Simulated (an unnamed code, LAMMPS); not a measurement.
# How settings change the result for glassy 76SiO2-24MgO (mol %) (94 atoms), part 3 of 4

One fixed geometry of glassy 76SiO2-24MgO (mol %) (94 atoms) is solved on a ladder of settings. A setting counts as converged where the r.m.s. difference of forces stays under 1 % of the r.m.s. force.

unnamed code; Kohn-Sham DFT, PBE, PAW (set soft_2), plane waves.

The cell: 26 Si, 8 Mg and 60 O. The quench rate of 50 K/ps is many orders above laboratory rates. The starting topology of bonds comes from the classical model. Only the Γ point is sampled in the main run, in a cell whose shortest periodic width is 11 Å.

So far. Step 9 (Accuracy high): Forces differ from the reference by 0.018 meV/Å r.m.s., 0.0014 % of their size, well within a tolerance of 1 %. Step 10 (JTH PAW set (1380 eV)): Forces differ from the reference by 77 meV/Å r.m.s., 6.1 % of their size; the pressure by -1.4 GPa and the gap by -0.0051 eV. It took 48 s and 13 cycles; the reference's time can't be set against it, since the two runs asked for unlike analyses.

## 11. K-mesh 2×2×2

A denser mesh tests the sampling of the Brillouin zone.

This step: Kohn-Sham DFT, PBE, PAW (set soft_2), plane waves (unnamed code).

input.yaml reads:

```yaml
crystal:
  lattice:
    - [10.79285, 0.0, 0.0]
    - [0.0, 10.79285, 0.0]
    - [0.0, 0.0, 10.79285]
  atoms:
    [... the 94 atom lines of step 3 ...]
kpoints:
  mp_grid: { grid: [2, 2, 2] }
hamiltonian:
  xc: pbe
scf:
  occupations: { method: fixed }
output:
  forces: true
  stress: true
  populations: true
  dos:
    method: { smearing: { sigma: 0.1 } }
    de: 0.1
    projected: { site_lists: { Mg: [Mg], O: [O], Si: [Si] } }
  eigenvalues: true
```

The run is started by

```sh
$ dft run input.yaml --threads 8 --pin off --max-ram 15872MiB --backend cpu --events-out ev --progress --plain --runs-dir out
```

Numbers of over 12 decimals in the logs are rounded to 6 here.

The program printed:

```text
[...]
Crystal: 94 atoms, lattice volume = 1257.212 Å³
Basis set: ecut = 420 eV, 24573 PW (Γ), exchange–correlation on 150×150×150 points (8 copies of the dense FFT grid, shifted against one another)
Bands: 366, of which v1, the nominal top of the filled ones, is band 272 counted from 1 (271 counted from 0)
Symmetry: 1 space group operations
[...]
k-points: 8
[...]
SCF iter   1: F=—  HF=-66061.570547 eV  |F-HF|=—  |Δ(HF+E_count)|=         —  Δρ=2.27e-3  dr2=1.06e-1  ethr=1.77e-3  ⟨swp⟩=4.0  Hψ=11218  notcnv=0  defer=727
[...]
SCF iter   8: F=—  HF=-66061.558671 eV  |F-HF|=—  |Δ(HF+E_count)|=   2.26e-6  Δρ=6.74e-6  dr2=5.15e-7  ethr=4.82e-10  ⟨swp⟩=2.0  Hψ=4021  notcnv=0  defer=707
SCF iter   9: F=-66061.558671 eV  HF=-66061.558671 eV  |F-HF|=2.78e-8  |Δ(HF+E_count)|=   1.86e-7  Δρ=2.48e-6  dr2=7.54e-8  ethr=1.84e-11  ⟨swp⟩=16.1  Hψ=20080  notcnv=0
SCF 1 converged in 9 iterations: F = -66061.558671 eV  dr2 = 7.54e-8
[...]
SCF converged after 9 iterations
Free energy (F): -66061.558671 eV
[...]
Internal energy: -66061.558671 eV  (E = F + TS)
E sigma→0 (E₀):  -66061.558671 eV
Fermi energy:    4.516934 eV
[...]
Σ components = -66061.558671   (vs F -66061.558671, Δ=0.00e0)
--- Forces (eV/Å), atoms counted from 1 ---
  atom   1  Si    -1.61970579     0.50734585    -0.88014164
  atom   2  Si    -1.02122860    -2.39140480    -1.03539479
  atom   3  Si    -2.08139360     0.39646696    -0.01966239
  atom   4  Si    -0.26244771    -2.19337018    -1.59540250
[...]
atom  94  O     -1.82565253     1.45738475    -2.43020531
  max |Σ_I F_I| component: 2.15e-4 eV/Å
--- Stress (GPa, compression-positive) ---
        0.154143       0.810511       1.285923
        0.810513       2.958601      -0.743549
        1.285920      -0.743551       7.198114
  P = ⅓ Tr σ = 3.4370 GPa (34.370 kbar)
--- Band table (eV; the first three rows and the last of 8) ---
[...]
--- Löwdin populations: 94 sites ---
  site symbol       q [e]
     0     Si      2.2249
     1     Si      2.2119
     2     Si      2.2300
[...]
93      O      6.9975
  spilling = 0.012151 (of n_electrons = 544.000000)
```

It took 60 s on 8 threads of Intel Xeon 6975P-C (Granite Rapids), shared host; peak memory 12 GiB.

The program notes that it cut back its work space to fit the memory limit.

Forces differ from the reference by 3.9 meV/Å r.m.s., 0.31 % of their size, within a tolerance of 1 %; the energy by -1.0 meV/atom and the gap by +0.0086 eV. It took 60 s and 9 cycles; the reference's time can't be set against it, since the two runs asked for unlike analyses.

## 12. With scf.occupations.method = "cold" and scf.occupations.width = 0.01

Changed here: scf.occupations.method = "cold" and scf.occupations.width = 0.01.

input.yaml, the sections that differ from step 11:

```yaml
kpoints:
  mp_grid: { grid: [1, 1, 1] }
scf:
  occupations: { method: cold, width: 0.01 }
output:
  forces: true
  stress: true
  populations: true
  dos:
    method: { smearing: { sigma: 0.15 } }
    de: 0.1
    projected: { site_lists: { Mg: [Mg], O: [O], Si: [Si] } }
  eigenvalues: true
# crystal, hamiltonian: as in step 11
```

The program printed:

```text
[...]
Crystal: 94 atoms, lattice volume = 1257.212 Å³
Basis set: ecut = 420 eV, 24573 PW (Γ), exchange–correlation on 150×150×150 points (8 copies of the dense FFT grid, shifted against one another)
Bands: 366, of which v1, the nominal top of the filled ones, is band 272 counted from 1 (271 counted from 0)
Symmetry: 1 space group operations
[...]
k-points: 1
[...]
SCF iter   1: F=—  HF=-66061.458408 eV  |F-HF|=—  |Δ(HF+E_count)|=         —  Δρ=2.29e-3  dr2=1.07e-1  ethr=1.77e-3  ⟨swp⟩=6.0  Hψ=1597  notcnv=0  defer=44
[...]
SCF iter   8: F=—  HF=-66061.462350 eV  |F-HF|=—  |Δ(HF+E_count)|=   2.85e-6  S|Δr|=    0.00e0  Δρ=8.68e-6  dr2=8.14e-7  ethr=5.72e-10  ⟨swp⟩=2.0  Hψ=477  notcnv=0  defer=89
SCF iter   9: F=-66061.462350 eV  HF=-66061.462350 eV  |F-HF|=2.07e-8  |Δ(HF+E_count)|=   1.84e-7  S|Δr|=    0.00e0  Δρ=2.76e-6  dr2=9.05e-8  ethr=1.84e-11  ⟨swp⟩=14.0  Hψ=2441  notcnv=0
SCF 1 converged in 9 iterations: F = -66061.462350 eV  dr2 = 9.05e-8
[...]
SCF converged after 9 iterations
[...]
Free energy (F): -66061.462350 eV
[...]
Internal energy: -66061.462350 eV  (E = F + TS)
E sigma→0 (E₀):  -66061.462350 eV
Fermi energy:    5.662816 eV
Step filling:    the computed levels leave a gap of 2.2591 eV = 225.9 smearing widths at the electron count; against every level under it full and every level over it empty, smearing changes F+E_penalty+E_count by +0.00e0 meV and its σ→0 estimate by +0.00e0 meV
[...]
Σ components = -66061.462350   (vs F -66061.462350, Δ=0.00e0)
--- Forces (eV/Å), atoms counted from 1 ---
  atom   1  Si    -1.61539390     0.50531775    -0.88055041
  atom   2  Si    -1.02295906    -2.39345758    -1.03747381
  atom   3  Si    -2.08570875     0.39978518    -0.01672311
  atom   4  Si    -0.27002766    -2.20152935    -1.59956714
[...]
atom  94  O     -1.82858836     1.45356783    -2.42677161
  max |Σ_I F_I| component: 2.16e-4 eV/Å
--- Stress (GPa, compression-positive) ---
        0.142865       0.813765       1.283430
        0.813767       2.942551      -0.747450
        1.283427      -0.747452       7.184932
  P = ⅓ Tr σ = 3.4234 GPa (34.234 kbar)
--- Band table (eV) ---
[...]
--- Löwdin populations: 94 sites ---
  site symbol       q [e]
     0     Si      2.2248
     1     Si      2.2120
     2     Si      2.2297
[...]
93      O      6.9980
  spilling = 0.012155 (of n_electrons = 544.000000)
```

Run time: 7.6 s. Hardware: 8 threads; peak memory 1.6 GiB.

Forces differ from the reference by 0.006 meV/Å r.m.s., 5.0e-4 % of their size, well within a tolerance of 1 %.

## 13. Cost against change

Each row is set against the plane-wave reference (Kohn-Sham DFT, PBE, PAW (set soft_2), plane waves; r.m.s. force component 1.27 eV/Å). Energies are set beside the reference only for runs with its functional, potentials and electron count. The program adds a Pulay correction for the finite basis to its stress, so pressure follows the cutoff otherwise than in a code without one. Times are for 8 threads of Intel Xeon 6975P-C (Granite Rapids), shared host. The reference's time includes grids, which some other runs skip.

| run | Δ force, r.m.s. (meV/Å) | share of r.m.s. force (%) | Δ energy (meV/atom) | Δ pressure (GPa) | Δ gap (eV) | cycles | time | host memory (GiB) |
| --- | --- | --- | --- | --- | --- | --- | --- | --- |
| reference | - | - | - | - | - | 9 | 7.8 s | 1.6 |
| cutoff 600 eV | 0.5 | 0.0395 | -3.71 | 0.01 | 8.0e-4 | 9 | 10 s | 2.6 |
| functional PBEsol | 55.7 | 4.40 | - | -2.67 | -0.0617 | 10 | 7.9 s | 1.6 |
| support functions low | 0.614 | 0.0486 | -4.82 | 0.0083 | -3.0e-4 | 13 | 61 s | 2.8 |
| cutoff 300 eV | 18.3 | 1.44 | 297 | 0.0398 | -0.0338 | 10 | 4.7 s | 1.2 |
| functional RPBE | 60.8 | 4.81 | - | 3.15 | 0.153 | 9 | 7.6 s | 1.6 |
| accuracy high | 0.018 | 0.0014 | 0 | 0 | 0 | 12 | 9.4 s | 1.8 |
| JTH PAW set (1380 eV) | 76.6 | 6.06 | - | -1.39 | -0.0051 | 13 | 48 s | 9.6 |
| k-mesh 2×2×2 | 3.87 | 0.306 | -1.02 | 0.0135 | 0.0086 | 9 | 60 s | 12 |
| scf.occupations.method = "cold" and scf.occupations.width = 0.01 | 0.006 | 5.0e-4 | 0 | 0 | 0 | 9 | 7.6 s | 1.6 |

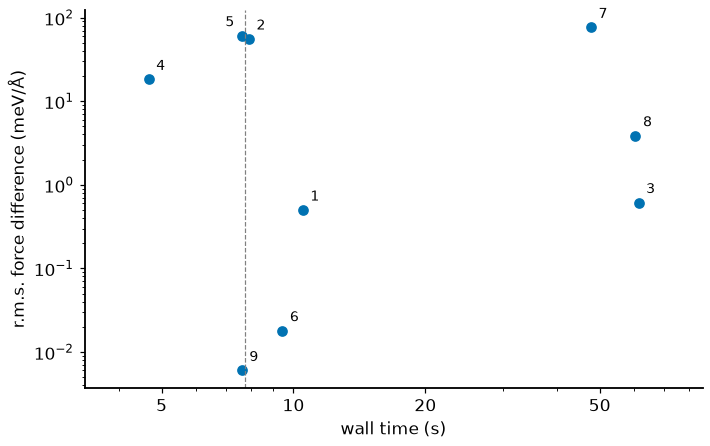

Force difference from the reference against wall time; the dashed line marks the reference's time. Points: 1 cutoff 600 eV; 2 functional PBEsol; 3 support functions low; 4 cutoff 300 eV; 5 functional RPBE; 6 accuracy high; 7 JTH PAW set (1380 eV); 8 k-mesh 2×2×2; 9 scf.occupations.method = "cold" and scf.occupations.width = 0.01.

## 14. The reference in detail

With the settings judged, the reference run is read for its physics.

Neighbours are counted within 2.08 Å (O-Si), 2.52 Å (O-Mg).

Length of the force by element and coordination:

| element | coordination | atoms | mean length of the force (eV/Å) | spread | least | most |
| --- | --- | --- | --- | --- | --- | --- |
| Mg | all | 8 | 0.988 | 0.219 | 0.598 | 1.33 |
| Mg | 3 | 3 | 1.05 | 0.197 | 0.873 | 1.33 |
| Mg | 4 | 5 | 0.951 | 0.224 | 0.598 | 1.30 |
| O | all | 60 | 1.70 | 0.912 | 0.282 | 4.04 |
| O | 2 | 47 | 1.69 | 0.915 | 0.282 | 4.02 |
| O | 3 | 13 | 1.71 | 0.899 | 0.525 | 4.04 |
| Si | all | 26 | 2.68 | 1.13 | 0.781 | 5.97 |

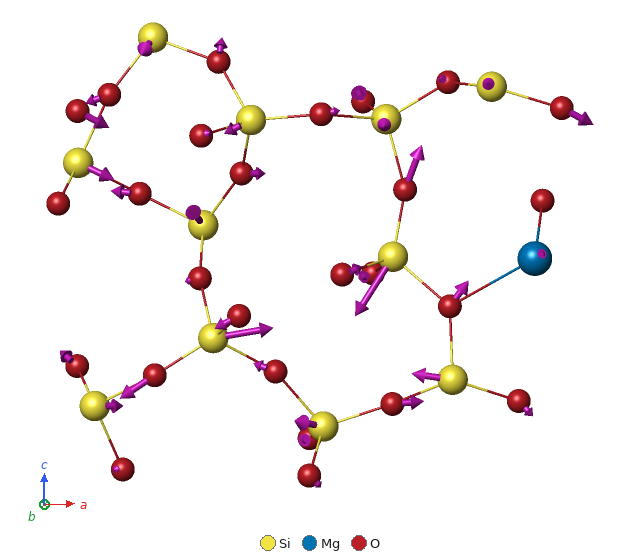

Forces as arrows; the longest in the cell is 5.97 eV/Å. Drawn is a slice 4 Å thick, seen along the normal of the ac plane. Bonds to atoms that aren't drawn are left out.

Löwdin charges by element and coordination (they lack the spilled electrons, 0.070 e an atom on average):

| element | coordination | atoms | mean charge (e) | spread | least | most |
| --- | --- | --- | --- | --- | --- | --- |
| Mg | all | 8 | 1.64 | 0.019 | 1.61 | 1.67 |
| Mg | 3 | 3 | 1.65 | 0.0125 | 1.64 | 1.67 |
| Mg | 4 | 5 | 1.63 | 0.0155 | 1.61 | 1.65 |
| O | all | 60 | -0.868 | 0.107 | -1.08 | -0.767 |
| O | 2 | 47 | -0.840 | 0.0881 | -1.04 | -0.767 |
| O | 3 | 13 | -0.969 | 0.108 | -1.08 | -0.838 |
| Si | all | 26 | 1.75 | 0.0378 | 1.64 | 1.81 |

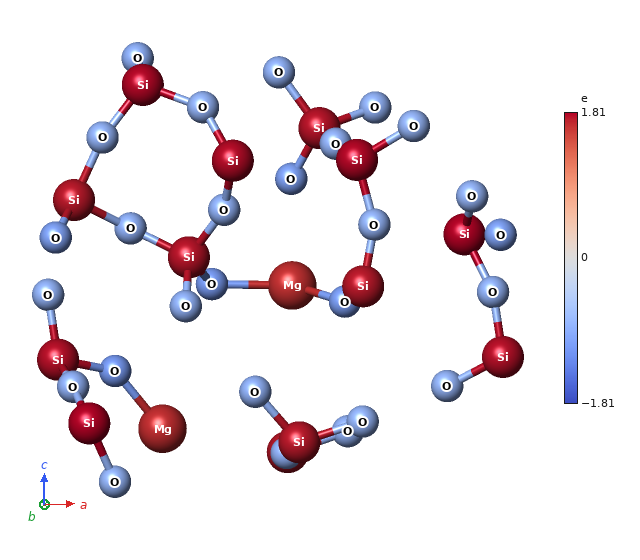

Atoms coloured by Löwdin charge. Drawn is a slice 4 Å thick, seen along the normal of the ac plane. Bonds to atoms that aren't drawn are left out.

States in the cell by windows of 1 eV, zero at the Fermi level; the larger projections on atomic orbitals stand beside the total:

| from (eV) | to (eV) | total | O p | Si p |
| --- | --- | --- | --- | --- |
| -14 | -12 | 0.0 | 0.0 | 0.0 |
| -12 | -11 | 7.2 | 4.9 | 0.3 |
| -11 | -10 | 8.9 | 6.0 | 0.5 |
| -10 | -9 | 16.4 | 11.6 | 1.6 |
| -9 | -8 | 20.2 | 15.1 | 3.1 |
| -8 | -7 | 27.1 | 20.9 | 4.9 |
| -7 | -6 | 27.6 | 22.2 | 3.5 |
| -6 | -5 | 40.0 | 33.9 | 3.0 |
| -5 | -4 | 59.6 | 53.5 | 3.0 |
| -4 | -3 | 63.0 | 58.9 | 1.9 |
| -3 | -2 | 48.6 | 46.3 | 1.0 |
| -2 | -1 | 32.9 | 31.3 | 0.7 |
| -1 | 0 | 7.0 | 6.7 | 0.1 |
| 0 | 1 | 1.5 | 1.4 | 0.0 |
| 1 | 2 | 0.0 | 0.0 | 0.0 |
| 2 | 3 | 2.0 | 0.1 | 0.1 |
| 3 | 4 | 4.3 | 0.4 | 0.5 |
| 4 | 5 | 13.1 | 1.2 | 2.7 |

The curve was stored every 0.10 eV, coarse against its broadening of 0.08 eV, so these counts are rough.

With fixed occupations the program's Fermi level is the highest filled level; weight inside the gap is the broadening of levels at its edges.

Between -26 and -14 eV lie 120 more states.

The stored curve holds about 480 of the 544 electrons; the rest, give or take the few that broadening carries across the Fermi level, lie in deeper levels below its range.

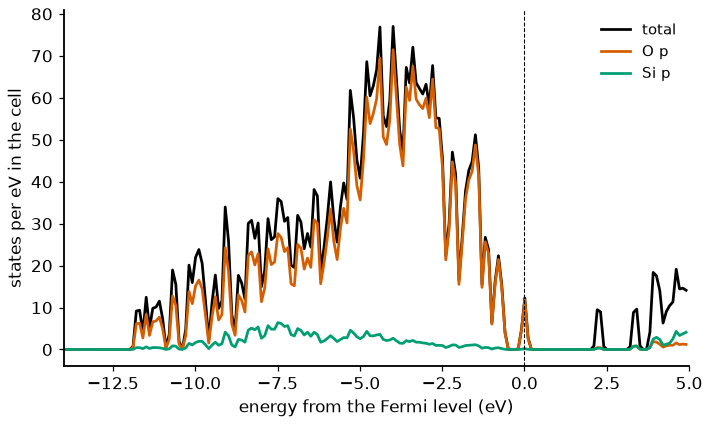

Total and projected density of states, with the broadening of the input.

The levels nearest the highest filled one (over half full), pooled over k-points and spins:

| level less the highest filled one (eV) | occupation |
| --- | --- |
| -1.15 | 2 |
| -1.09 | 2 |
| -0.860 | 2 |
| -0.800 | 2 |
| -0.685 | 2 |
| 0 | 2 |
| 2.26 | 0 |
| 3.37 | 0 |
| 3.91 | 0 |
| 3.99 | 0 |
| 4.13 | 0 |
| 4.36 | 0 |

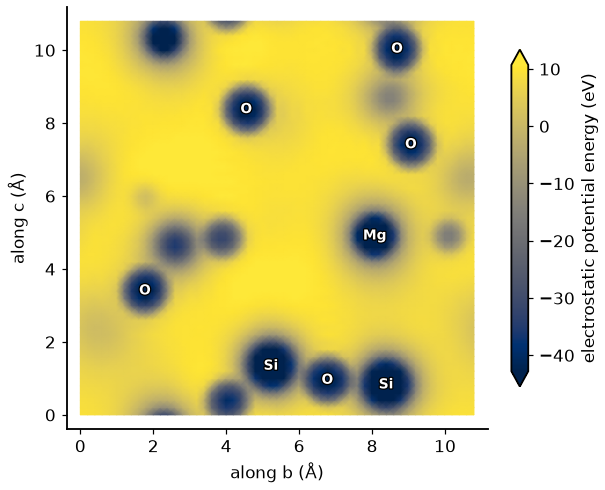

Electrostatic potential energy in the bc plane at fractional x = 0.530, with atoms of Si and Mg and O within 0.2 Å of it. With pseudopotentials it is smooth inside the atoms' cores, unlike the true potential. The map starts off the cell's origin, so that atoms lie inside it.

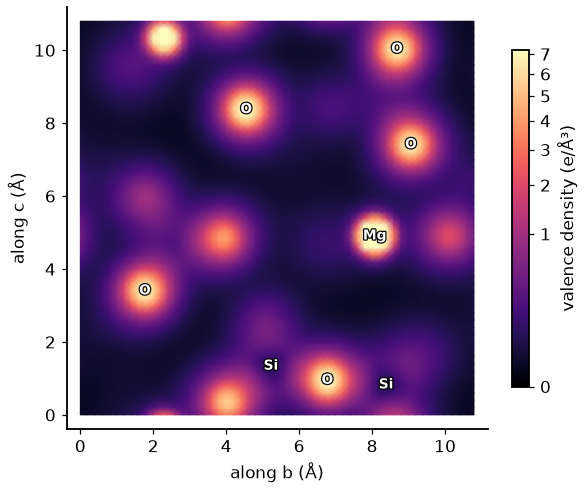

Valence density in the bc plane at fractional x = 0.530, with atoms of Si and Mg and O within 0.2 Å of it. It is the smooth field of the valence electrons, not physical close to the nuclei. The map starts off the cell's origin, so that atoms lie inside it. The colour scale is stretched toward low values.

Mean Löwdin charges: Mg +1.64, O -0.87, Si +1.75 e (they miss 1.2 % of the electrons, so they add up to more than the cell's charge).

(Continued in part 4 of 4.)

[Logs are printed without paths, hosts, clocks, repeated set-up lines and the standing remarks that a program may print on its own settings, such as how far it seeks lower states.]

[Hosts, paths, dates, database ids (printed as entryN), source tags and the programs' standing remarks are cut or masked in the printed files.]
